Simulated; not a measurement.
# Os3I: one candidate structure

Where does Os3I go from the start given, A15 type (Pm-3n, No. 223)?

Method: DFT PBE, scalar-relativistic, plane waves, PAW.

## 1. Starting point

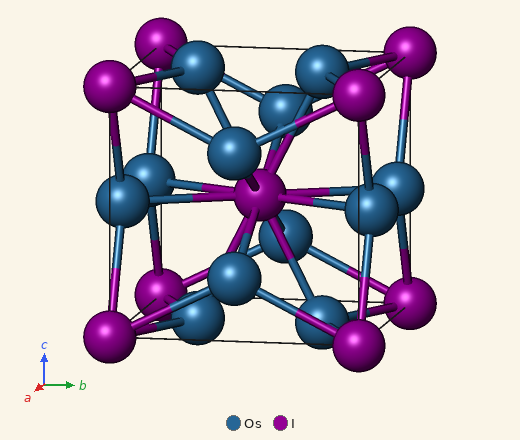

Start, viewed slightly off an axis; osmium blue, iodine purple. Atoms on the faces are drawn again on the opposite ones.

Structure file:

```cif
data_structure
_symmetry_space_group_name_H-M 'Pm-3n'
_symmetry_Int_Tables_number 223
_cell_length_a 5.5492
_cell_length_b 5.5492
_cell_length_c 5.5492
_cell_angle_alpha 90.000
_cell_angle_beta 90.000
_cell_angle_gamma 90.000
_cell_volume 170.88
loop_
_atom_site_label
_atom_site_type_symbol
_atom_site_symmetry_multiplicity
_atom_site_Wyckoff_symbol
_atom_site_fract_x
_atom_site_fract_y
_atom_site_fract_z
_atom_site_occupancy
Os1 Os 6 c 0.00000 0.50000 0.25000 1
I1 I 2 a 0.00000 0.00000 0.00000 1
```

## 2. Quick check of gap, pressure and forces

input.yaml reads:

```yaml
crystal:
  lattice:
    - [5.5491522131, 0.0, 0.0]
    - [0.0, 5.5491522131, 0.0]
    - [0.0, 0.0, 5.5491522131]
  atoms:
    - { symbol: Os, position: [0.0, 0.5, 0.25], spin: 1.0 }
    - { symbol: Os, position: [0.0, 0.5, 0.75], spin: 1.0 }
    - { symbol: Os, position: [0.25, 0.0, 0.5], spin: 1.0 }
    - { symbol: Os, position: [0.75, 0.0, 0.5], spin: 1.0 }
    - { symbol: Os, position: [0.5, 0.75, 0.0], spin: 1.0 }
    - { symbol: Os, position: [0.5, 0.25, 0.0], spin: 1.0 }
    - { symbol: I, position: [0.0, 0.0, 0.0] }
    - { symbol: I, position: [0.5, 0.5, 0.5] }
basis:
  ecutwfc: 420
kpoints:
  mp_grid: { grid: [4, 4, 4] }
hamiltonian:
  xc: pbe
scf:
  occupations: { method: gaussian, width: 0.1 }
  lower_state_search: "off"
output:
  forces: true
  stress: true
  eigenvalues: true
  populations: true
magnetization:
  spin_polarized: true
```

Started as:

```bash
dft run input.yaml --threads 1 --pin off --max-ram 2560MiB --backend cpu --events-out ev --progress --plain --runs-dir out
```

Output, shortened:

```text
[...]
SCF converged after 17 iterations
Magnetization: 2.5435 μB (66.2718 up, 63.7282 down)
Absolute magnetization: 2.5837 μB (∫|ρ↑−ρ↓|, with the PAW one-centre terms)
Spin contamination: 0.0116 ħ² per cell (⟨S²⟩ above its minimum at these occupations)
[...]
Free energy (F): -83313.503234 eV
[...]
E sigma→0 (E₀):  -83313.464470 eV
Entropy (-TS):   -0.077529 eV (-9.691 meV/atom)
Fermi energy:    16.023761 eV
[...]
--- Forces (eV/Å), atoms counted from 1 ---
  atom   1  Os    -0.00000000    -0.00000000    -0.00000000
  atom   2  Os    -0.00000000    -0.00000000     0.00000000
  atom   3  Os     0.00000000     0.00000000     0.00000000
  atom   4  Os    -0.00000000    -0.00000000     0.00000000
  atom   5  Os    -0.00000000    -0.00000000    -0.00000000
  atom   6  Os     0.00000000     0.00000000    -0.00000000
  atom   7  I      0.00000000     0.00000000     0.00000000
  atom   8  I      0.00000000    -0.00000000     0.00000000
[...]
--- Stress (GPa, compression-positive) ---
      -26.972157      -0.000000       0.000000
       -0.000000     -26.972157       0.000000
        0.000000       0.000000     -26.972157
  P = ⅓ Tr σ = -26.9722 GPa (-269.722 kbar)
--- Band table (eV; the first three rows and the last of 20) ---
[...]
--- Löwdin populations: 8 sites ---
  site symbol       q [e]    m [muB]
     0     Os     15.9588     0.4291
     1     Os     15.9588     0.4291
     2     Os     15.9588     0.4291
     3     Os     15.9588     0.4291
     4     Os     15.9588     0.4291
     5     Os     15.9588     0.4291
     6      I     16.4499    -0.0066
     7      I     16.4499    -0.0066
  spilling = 0.010365 (of n_electrons = 130.000000)
```

Run time: 42 s. Hardware: 1 thread of Arm Neoverse V1, shared host; peak memory 0.56 GiB.

Site by site:

```csv
atom,moment in the atom's sphere (μB),Löwdin electrons
Os1,0.38,15.96
Os2,0.38,15.96
Os3,0.38,15.96
Os4,0.38,15.96
Os5,0.38,15.96
Os6,0.38,15.96
I7,0.00,16.45
I8,0.00,16.45
```

The Löwdin counts miss 1.35 of the 130 electrons, which the atomic orbitals do not span, so they are no charges.

From the probe: pressure -27.0 GPa, largest force 0.00 eV/Å, gap on this mesh none (metal). With stress or forces this large, a rough relaxation on a coarse mesh goes ahead of the careful one.

## 3. Rough relaxation on the coarse mesh

input.yaml reads:

```yaml
crystal:
  lattice:
    - [5.5491522131, 0.0, 0.0]
    - [0.0, 5.5491522131, 0.0]
    - [0.0, 0.0, 5.5491522131]
  atoms:
    - { symbol: Os, position: [0.0, 0.5, 0.25], spin: 0.42 }
    - { symbol: Os, position: [0.0, 0.5, 0.75], spin: 0.42 }
    - { symbol: Os, position: [0.25, 0.0, 0.5], spin: 0.42 }
    - { symbol: Os, position: [0.75, 0.0, 0.5], spin: 0.42 }
    - { symbol: Os, position: [0.5, 0.75, 0.0], spin: 0.42 }
    - { symbol: Os, position: [0.5, 0.25, 0.0], spin: 0.42 }
    - { symbol: I, position: [0.0, 0.0, 0.0] }
    - { symbol: I, position: [0.5, 0.5, 0.5] }
basis:
  ecutwfc: 420
kpoints:
  mp_grid: { grid: [4, 4, 4] }
hamiltonian:
  xc: pbe
scf:
  occupations: { method: gaussian, width: 0.1 }
  lower_state_search: "off"
output:
  forces: true
  stress: true
  eigenvalues: true
  populations: true
magnetization:
  spin_polarized: true
relax:
  adjacent_minimum: "off"
  f_tol: 0.04
  max_steps: 70
  cell: { stress_tol: 0.4 }
```

Started as:

```bash
dft run input.yaml --threads 1 --pin off --max-ram 2560MiB --backend cpu --events-out ev --progress --plain --runs-dir out
```

Output:

```text
Warning: RAYON_NUM_THREADS=1 ignored (pool sized by the plan → 1); use --threads N
Engine: dft, aarch64-unknown-linux-gnu
Pseudopotentials: kind: paw
Pseudopotential: Os, paw, valence charge 16, recommended cutoff 420 eV (normal), Os.paw
Pseudopotential: I, paw, valence charge 17, recommended cutoff 420 eV (normal), I.paw
Functional definition: PBE
  parameter kappa = 0.804
  parameter beta = 0.06672455060314922
  exchange = pbe_x(kappa = kappa, mu = beta*pi^2/3)
  correlation = pbe_c(beta = beta)
Crystal: 8 atoms, lattice volume = 170.876 Å³
Basis set: ecut = 420 eV, 3287 PW (Γ), exchange–correlation on 80×80×80 points (8 copies of the dense FFT grid, shifted against one another)
Bands: 80, of which v1, the nominal top of the filled ones, is band 65 counted from 1 (64 counted from 0)
Symmetry: 48 space group operations
Space group: Pm-3n (ITA 223), of the structure as read, at distance tolerance 5.5e-5 Å
Magnetic group: BNS 223.104 (UNI 1606), of the structure as read, at distance tolerance 5.5e-5 Å
k-points: 10 of 64
Non-local potential: Os, projectors of the file, l = 0: 3, l = 1: 2, l = 2: 2, l = 3: 1
Non-local potential: I, projectors of the file, l = 0: 2, l = 1: 2, l = 2: 2, l = 3: 2
PAW form: soft (Blöchl's): semilocal exchange-correlation on the pseudo side does not see the compensation charge
PAW one-centre angular grid: Os, 590 points (default); XC on 64 Gauss nodes
PAW one-centre angular grid: I, 590 points (default); XC on 64 Gauss nodes
Initial density: superposition of atomic densities (chi_scale 0.1, normalization cell)
Starting moments: Σ|m| = 2.52 μB on 6 of 8 sites
Initial wavefunctions: pseudopotential atomic-orbital guess
Functional: x = pbe(κ = 0.804, μ = 0.2195149727645171), c = pbe(β = 0.06672455060314922)
SCF iter   1: F=—  HF=-83315.565627 eV  |F-HF|=—  |Δ(HF+E_count)|=         —  Δρ=2.42e-2 (↑2.12e-2 ↓2.42e-2)  dr2=8.24e0  dr2_m=1.20e-1  M=1.871 μB ∫|m|=1.914 μB  β_m=0.30  ethr=3.10e-3  ⟨swp⟩=5.8  Hψ=5393  notcnv=0  defer=1
preconditioner: auto → Kerker (q_TF=auto, 2.607 Å⁻¹)  [metal: Δε(μ)=0.006 eV  Ē_g=5.227 eV  σ=0.100 eV  W_gap=0.03  n_scr=56 (ndim 8)  ℏωp=22.4 eV  f_vac=0.000  D(μ)=16.59/eV (n_scr^D=202)]
spin=Collinear: Kerker preconditioning applied to the charge; magnetization (m = ρ↑ − ρ↓) channel mixes plain (no charge-response kernel on spin).
SCF iter   2: F=—  HF=-83314.631056 eV  |F-HF|=—  |Δ(HF+E_count)|=   9.35e-1  Δρ=1.70e-2 (↑1.57e-2 ↓1.70e-2)  dr2=4.23e0  dr2_m=6.01e-2  M=1.905 μB ∫|m|=1.935 μB  β_m=0.30  ethr=3.10e-3  ⟨swp⟩=1.9  Hψ=1913  notcnv=0  defer=60
SCF iter   3: F=—  HF=-83313.574198 eV  |F-HF|=—  |Δ(HF+E_count)|=    1.06e0  Δρ=8.22e-3 (↑8.22e-3 ↓5.90e-3)  dr2=2.63e-1  dr2_m=3.27e-2  M=1.866 μB ∫|m|=1.889 μB  β_m=0.30  ethr=3.10e-3  ⟨swp⟩=2.9  Hψ=2419  notcnv=0  defer=60
SCF iter   4: F=—  HF=-83313.491276 eV  |F-HF|=—  |Δ(HF+E_count)|=   8.29e-2  Δρ=3.76e-3 (↑3.44e-3 ↓3.76e-3)  dr2=1.62e-2  dr2_m=1.55e-2  M=1.906 μB ∫|m|=1.922 μB  β_m=1.00  ethr=2.02e-4  ⟨swp⟩=2.1  Hψ=3265  notcnv=0  defer=62
SCF iter   5: F=—  HF=-83313.500510 eV  |F-HF|=—  |Δ(HF+E_count)|=   9.23e-3  Δρ=1.27e-3 (↑1.23e-3 ↓1.27e-3)  dr2=5.80e-3  dr2_m=4.43e-4  M=1.970 μB ∫|m|=1.992 μB  β_m=1.00  ethr=1.24e-5  ⟨swp⟩=2.5  Hψ=2531  notcnv=0  defer=62
SCF iter   6: F=—  HF=-83313.501956 eV  |F-HF|=—  |Δ(HF+E_count)|=   1.45e-3  Δρ=6.29e-4 (↑6.29e-4 ↓5.38e-4)  dr2=5.62e-4  dr2_m=3.70e-4  M=2.044 μB ∫|m|=2.068 μB  β_m=1.00  ethr=4.46e-6  ⟨swp⟩=2.5  Hψ=2669  notcnv=0  defer=62
SCF iter   7: F=—  HF=-83313.502137 eV  |F-HF|=—  |Δ(HF+E_count)|=   1.80e-4  Δρ=5.00e-4 (↑5.00e-4 ↓4.43e-4)  dr2=2.43e-4  dr2_m=2.52e-4  M=2.107 μB ∫|m|=2.133 μB  β_m=1.00  ethr=4.32e-7  ⟨swp⟩=2.2  Hψ=2046  notcnv=0  defer=62
SCF iter   8: F=—  HF=-83313.502388 eV  |F-HF|=—  |Δ(HF+E_count)|=   2.51e-4  Δρ=3.33e-4 (↑3.23e-4 ↓3.33e-4)  dr2=7.07e-6  dr2_m=1.65e-4  M=2.158 μB ∫|m|=2.185 μB  β_m=1.00  ethr=1.87e-7  ⟨swp⟩=2.0  Hψ=2726  notcnv=0  defer=62
SCF iter   9: F=—  HF=-83313.502539 eV  |F-HF|=—  |Δ(HF+E_count)|=   1.52e-4  Δρ=2.93e-4 (↑2.93e-4 ↓2.71e-4)  dr2=7.33e-6  dr2_m=1.22e-4  M=2.202 μB ∫|m|=2.231 μB  β_m=1.00  ethr=5.44e-9  ⟨swp⟩=2.1  Hψ=2889  notcnv=0  defer=62
SCF iter  10: F=—  HF=-83313.502665 eV  |F-HF|=—  |Δ(HF+E_count)|=   1.25e-4  Δρ=2.42e-4 (↑2.42e-4 ↓2.36e-4)  dr2=1.03e-6  dr2_m=8.88e-5  M=2.240 μB ∫|m|=2.270 μB  β_m=1.00  ethr=5.44e-9  ⟨swp⟩=2.0  Hψ=2866  notcnv=0  defer=62
SCF iter  11: F=—  HF=-83313.502758 eV  |F-HF|=—  |Δ(HF+E_count)|=   9.32e-5  Δρ=2.20e-4 (↑2.20e-4 ↓2.02e-4)  dr2=2.70e-6  dr2_m=6.84e-5  M=2.273 μB ∫|m|=2.304 μB  β_m=1.00  ethr=7.90e-10  ⟨swp⟩=3.0  Hψ=3186  notcnv=0  defer=62
SCF iter  12: F=—  HF=-83313.502845 eV  |F-HF|=—  |Δ(HF+E_count)|=   8.71e-5  Δρ=1.84e-4 (↑1.84e-4 ↓1.79e-4)  dr2=1.93e-7  dr2_m=5.18e-5  M=2.302 μB ∫|m|=2.333 μB  β_m=0.30  ethr=7.90e-10  ⟨swp⟩=2.7  Hψ=3069  notcnv=0  defer=62
Mixer restart at iter 12: flushing history
spin-set hold released at iteration 12 (site moments contracting): the magnetisation degrees of freedom join the quasi-Newton model from the next iteration; the mixer history was flushed
SCF iter  13: F=—  HF=-83313.502894 eV  |F-HF|=—  |Δ(HF+E_count)|=   4.91e-5  Δρ=1.90e-4 (↑1.90e-4 ↓1.84e-4)  dr2=3.42e-7  dr2_m=5.48e-5  M=2.311 μB ∫|m|=2.343 μB  β_m=0.36  ethr=1.49e-10  ⟨swp⟩=2.2  Hψ=2578  notcnv=0  defer=62
SCF iter  14: F=—  HF=-83313.502998 eV  |F-HF|=—  |Δ(HF+E_count)|=   1.04e-4  Δρ=1.84e-4 (↑1.84e-4 ↓1.76e-4)  dr2=5.16e-7  dr2_m=5.05e-5  M=2.344 μB ∫|m|=2.377 μB  β_m=0.15  ethr=1.49e-10  ⟨swp⟩=3.0  Hψ=3468  notcnv=0  defer=62
SCF iter  15: F=—  HF=-83313.503069 eV  |F-HF|=—  |Δ(HF+E_count)|=   7.07e-5  Δρ=1.50e-4 (↑1.50e-4 ↓1.44e-4)  dr2=3.43e-7  dr2_m=3.37e-5  M=2.377 μB ∫|m|=2.412 μB  β_m=0.20  ethr=1.49e-10  ⟨swp⟩=3.0  Hψ=3476  notcnv=0  defer=62
SCF iter  16: F=—  HF=-83313.503158 eV  |F-HF|=—  |Δ(HF+E_count)|=   8.94e-5  Δρ=9.51e-5 (↑9.51e-5 ↓9.07e-5)  dr2=1.15e-6  dr2_m=1.30e-5  M=2.430 μB ∫|m|=2.466 μB  β_m=0.80  ethr=1.49e-10  ⟨swp⟩=3.6  Hψ=4166  notcnv=0  defer=62
SCF iter  17: F=—  HF=-83313.503234 eV  |F-HF|=—  |Δ(HF+E_count)|=   7.63e-5  Δρ=7.10e-6 (↑5.63e-6 ↓7.10e-6)  dr2=8.19e-8  dr2_m=2.43e-8  M=2.545 μB ∫|m|=2.585 μB  β_m=0.90  ethr=1.49e-10  ⟨swp⟩=4.0  Hψ=4698  notcnv=0  defer=62
iter 18 did not close the SCF: its close was put off for a magnetic moment that had not settled (scf_convergence_deferred on its scf_iter line)
SCF iter  18: F=-83313.503234 eV  HF=-83313.503234 eV  |F-HF|=9.31e-10  |Δ(HF+E_count)|=   8.72e-9  Δρ=2.23e-6 (↑2.23e-6 ↓1.11e-6)  dr2=5.27e-9  dr2_m=2.53e-9  M=2.543 μB ∫|m|=2.582 μB  β_m=0.95  ethr=6.30e-11  ⟨swp⟩=9.4  Hψ=6775  notcnv=0
SCF iter  19: F=-83313.503234 eV  HF=-83313.503234 eV  |F-HF|=2.91e-11  |Δ(HF+E_count)|=   7.31e-9  Δρ=6.58e-7 (↑6.58e-7 ↓6.02e-7)  dr2=6.56e-10  dr2_m=5.11e-10  M=2.544 μB ∫|m|=2.584 μB  ethr=4.06e-12  ⟨swp⟩=1.0  Hψ=4557  notcnv=0
SCF 1 converged in 19 iterations: F = -83313.503234 eV  dr2 = 6.56e-10
relax step   1: F+E_penalty+E_count = -83313.50323444 eV  Δ(F+E_penalty+E_count) = +0.000e0 eV  max|allowed force component| = 4.178e-17 eV/Å  Δτ_max = 0.0000 Å  P = -26.972 GPa  Ω = 170.876 Å³  (19 SCF iters, dr2 threshold 1.00e-7 eV, accepted)
[... 25 lines left out ...]
relax step   2: F+E_penalty+E_count = -83316.68110045 eV  Δ(F+E_penalty+E_count) = -3.178e0 eV  max|allowed force component| = 6.946e-17 eV/Å  Δτ_max = 0.0000 Å  P = -12.941 GPa  Ω = 147.083 Å³  energy of the carried Pulay correction = +6.131e-3 eV  (12 SCF iters, dr2 threshold 8.00e-7 eV, accepted)
[... 18 lines left out ...]
relax step   3: F+E_penalty+E_count = -83316.93190281 eV  Δ(F+E_penalty+E_count) = -2.508e-1 eV  max|allowed force component| = 8.558e-17 eV/Å  Δτ_max = 0.0000 Å  P = +10.862 GPa  Ω = 130.405 Å³  energy of the carried Pulay correction = +1.101e-2 eV  (10 SCF iters, dr2 threshold 8.00e-7 eV, accepted)
[... 17 lines left out ...]
relax step   4: F+E_penalty+E_count = -83317.13044218 eV  Δ(F+E_penalty+E_count) = -1.985e-1 eV  max|allowed force component| = 8.536e-17 eV/Å  Δτ_max = 0.0000 Å  P = -1.256 GPa  Ω = 137.521 Å³  energy of the carried Pulay correction = +8.863e-3 eV  (9 SCF iters, dr2 threshold 8.00e-7 eV, accepted)
[... 20 lines left out ...]
relax step   5: F+E_penalty+E_count = -83317.13398690 eV  Δ(F+E_penalty+E_count) = -3.545e-3 eV  max|allowed force component| = 4.199e-17 eV/Å  Δτ_max = 0.0000 Å  P = -0.009 GPa  Ω = 136.690 Å³  energy of the carried Pulay correction = +9.109e-3 eV  (9 SCF iters, dr2 threshold 8.00e-7 eV, accepted)
[... 12 lines left out ...]
relax step   6: F+E_penalty+E_count = -83317.12148211 eV  Δ(F+E_penalty+E_count) = +1.250e-2 eV  max|allowed force component| = 5.289e-17 eV/Å  Δτ_max = 0.0000 Å  P = +0.010 GPa  Ω = 136.690 Å³  stress off target by 9.90e-3 GPa  SCF on the basis re-selected at this cell (its energy is not comparable with the rows above)  (5 SCF iters)
basis re-selected at this cell: Δ(F+E_penalty+E_count) = +1.250e-2 eV, ΔP = +0.019 GPa vs the last step (what re-selecting the basis moved, of the pressure what is left beyond the Pulay correction that the steps carried, after the strain that the cell walked since its last selection, with what the two solves' SCF thresholds leave and, on support functions, any second-order correction that the steps lacked; it is no measure of the basis error at this ecutwfc). The dense FFT grid was sized anew with the basis: this SCF ran on 36×36×36 points, the steps before it on 40×40×40, so part of this shift can come from that change (see relax.cell in the input reference). This SCF's stress stands 9.90e-3 GPa from its target on what of the cell is left free (relax.cell.stress_tol is 4.00e-1 GPa) and its largest allowed force component is 5.29e-17 eV/Å (relax.f_tol is 4.00e-2 eV/Å): within both
SCF converged after 5 iterations
Magnetization: 0.0000 μB (65.0000 up, 65.0000 down)
Absolute magnetization: 0.0000 μB (∫|ρ↑−ρ↓|, with the PAW one-centre terms)
Spin contamination: 0.0000 ħ² per cell (⟨S²⟩ above its minimum at these occupations)
Per-site moments (μB) at R_I (Å): [(6.690768804083237e-6, 1.0624435392306002), (6.6907688041630186e-6, 1.0624435392306002), (6.690768803931502e-6, 1.0624435392306002), (6.690768803892115e-6, 1.0624435392306002), (6.69076880416093e-6, 1.0624435392306002), (6.690768804204651e-6, 1.0624435392306002), (2.311253466513007e-7, 1.187847987987543), (2.3112534682260095e-7, 1.187847987987543)]
Free energy (F): -83317.121482 eV
Harris-Foulkes:  -83317.121482 eV  (|F-HF|=1.46e-11)
Internal energy: -83317.046170 eV  (E = F + TS)
E sigma→0 (E₀):  -83317.083826 eV
Entropy (-TS):   -0.075313 eV (-9.414 meV/atom)
Fermi energy:    21.396704 eV
--- Per-component energies (eV) ---
  E_band       = -1123.625428
  E_kinetic    = 3773.870062
  E_local      = -7970.223935  (includes V_loc(G=0)·N_el)
  E_nonlocal   = -199.790114
  E_hartree    = 3656.652837
  E_xc         = -1856.880009
  E_vxc        = -1961.758201  (∫ρ·V_xc dr)
  E_paw        = -63697.354658  (= ΣΔE_a)
  E_vpaw       = -2079.028455  (= ΣTr[D̂ρ^β])
  E_aug_tail   = -0.000473  (compensation charges beyond the density's cutoff)
  E_ewald      = -17023.319879
  E_smearing   = -0.075313  (= −TS)
  E_closure    = 0.000000  (closes the sum)
  Σ components = -83317.121482   (vs F -83317.121482, Δ=0.00e0)
--- Forces (eV/Å), atoms counted from 1 ---
  atom   1  Os    -0.00000000     0.00000000     0.00000000
  atom   2  Os     0.00000000    -0.00000000    -0.00000000
  atom   3  Os    -0.00000000    -0.00000000    -0.00000000
  atom   4  Os     0.00000000     0.00000000     0.00000000
  atom   5  Os    -0.00000000     0.00000000    -0.00000000
  atom   6  Os     0.00000000    -0.00000000     0.00000000
  atom   7  I      0.00000000     0.00000000    -0.00000000
  atom   8  I      0.00000000    -0.00000000     0.00000000
  max |Σ_I F_I| component: 3.37e-17 eV/Å
--- Stress (GPa, compression-positive) ---
        0.009904      -0.000000      -0.000000
       -0.000000       0.009904      -0.000000
       -0.000000      -0.000000       0.009904
  P = ⅓ Tr σ = 0.0099 GPa (0.099 kbar)
--- Band table (eV; the first three rows and the last of 20) ---
  k-point 0 ↑: bands = ["-64.7027", "-64.6915", "-64.6915", "-64.6314", "-64.6314", "-64.6314", "-26.5219", "-26.5219", "-26.5219", "-26.5205", "-26.5205", "-26.5205", "-26.5193", "-26.5193", "-26.5154", "-26.5154", "-24.7090", "-24.7090", "-24.6567", "-24.2044", "-24.2044", "-24.2044", "-24.0605", "-24.0605", "-24.0605", "-24.0487", "-24.0487", "-24.0487", "-24.0084", "-24.0084", "-24.0084", "-23.7846", "-23.7846", "-23.7846", "4.8537", "5.6027", "13.6308", "13.6308", "13.6308", "14.0426", "14.0426", "14.0426", "15.1906", "15.1906", "15.4000", "16.7709", "16.7709", "16.7709", "17.5802", "18.0746", "18.1631", "18.1631", "18.1631", "18.5349", "18.5349", "20.6599", "20.6599", "20.6599", "21.1834", "21.1834", "21.2018", "21.6985", "21.6985", "21.9119", "21.9119", "21.9119", "21.9993", "21.9993", "21.9993", "22.6046", "22.6046", "22.6046", "22.6101", "22.6101", "22.6101", "26.0305", "26.0305", "27.5970", "27.5970", "27.5970"]
[... 3 lines left out ...]
--- Relaxed structure (5 steps of the walk, 5 accepted, 1 SCFs on fresh bases) ---
  F+E_penalty+E_count = -83317.12148211 eV   max|allowed force component| = 5.289e-17 eV/Å   (the final SCF, on the basis selected at the relaxed cell)
  cell:  # Å, volume = 136.6897 Å³
    - [5.151241402330182, -3.6592668943357474e-33, -5.456801509097168e-34]
    - [-3.6592668943357474e-33, 5.151241402330182, -2.5679065925163143e-34]
    - [-1.0592614694129797e-33, -2.5679065925163143e-34, 5.151241402330182]
  atoms:
    - { symbol: Os, position: [1.0439137256276718e-35, 0.5000000000000001, 0.25000000000000006] }
    - { symbol: Os, position: [-7.094998048638343e-36, 0.5000000000000001, 0.7500000000000001] }
    - { symbol: Os, position: [0.25000000000000006, 4.225252102245574e-34, 0.5000000000000001] }
    - { symbol: Os, position: [0.7500000000000001, -4.530969693322248e-34, 0.5000000000000001] }
    - { symbol: Os, position: [0.5000000000000001, 0.7500000000000001, -9.942035482168259e-36] }
    - { symbol: Os, position: [0.5000000000000001, 0.25000000000000006, -1.0665092608144143e-35] }
    - { symbol: I, position: [4.5688172147600486e-35, -1.547794160292104e-36, -1.500343536399937e-35] }
    - { symbol: I, position: [0.5000000000000001, 0.5000000000000001, 0.5000000000000001] }
--- Löwdin populations: 8 sites ---
  site symbol       q [e]    m [muB]
     0     Os     16.0039     0.0000
     1     Os     16.0039     0.0000
     2     Os     16.0039     0.0000
     3     Os     16.0039     0.0000
     4     Os     16.0039     0.0000
     5     Os     16.0039     0.0000
     6      I     16.2209     0.0000
     7      I     16.2209     0.0000
  spilling = 0.011807 (of n_electrons = 130.000000)
```

Wall time 3 min (1 thread of Arm Neoverse V1, shared host); peak memory 0.58 GiB.

Step by step:

| step | E - E(step 1) (eV/cell) | largest force component (eV/Å) | pressure (GPa) | volume (Å³) |
| --- | --- | --- | --- | --- |
| 1 | 0.0000 | 0.0000 | -26.97 | 170.88 |
| 2 | -3.1779 | 0.0000 | -12.94 | 147.08 |
| 3 | -3.4287 | 0.0000 | 10.86 | 130.41 |
| 4 | -3.6272 | 0.0000 | -1.26 | 137.52 |
| 5 | -3.6308 | 0.0000 | -0.01 | 136.69 |
| 6 | -3.6182 | 0.0000 | 0.01 | 136.69 |

Step 1 is the start. Step 6 repeats the geometry before it on a plane-wave basis chosen anew for that cell, so its energy need not be comparable with the rows above.

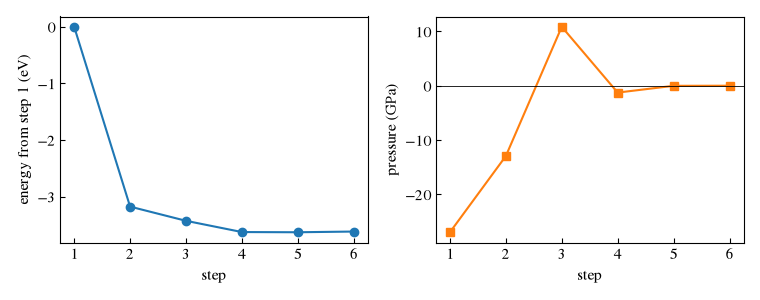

Energy and pressure along the relaxation.

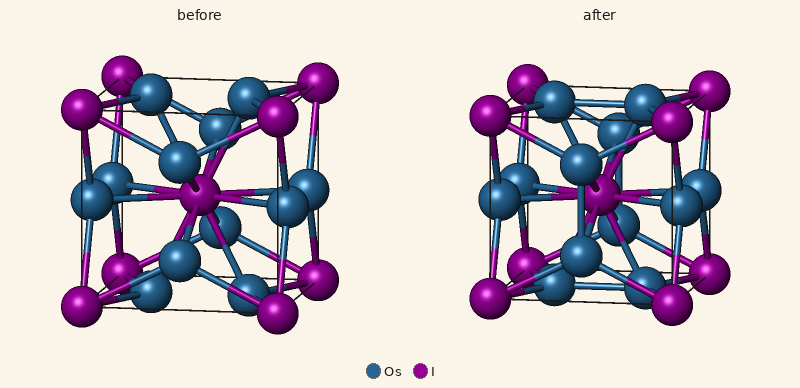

Before and after, at one scale.

|  | before | after | change |
| --- | --- | --- | --- |
| a (Å) | 5.549 | 5.151 | -7.2 % |
| b (Å) | 5.549 | 5.151 | -7.2 % |
| c (Å) | 5.549 | 5.151 | -7.2 % |
| volume (Å³/atom) | 21.36 | 17.09 | -20.0 % |
| shortest distance (Å) | 2.775 | 2.576 | -7.2 % |
| space group (0.01 Å) | Pm-3n | Pm-3n | same |

The run keeps the 48 symmetry operations of the start, so it could not have lowered the symmetry.

By site:

```csv
atom,Löwdin electrons
Os1,16.00
Os2,16.00
Os3,16.00
Os4,16.00
Os5,16.00
Os6,16.00
I7,16.22
I8,16.22
```

The Löwdin counts miss 1.53 of the 130 electrons, which the atomic orbitals do not span, so they are no charges.

[end of part 1 of 2]
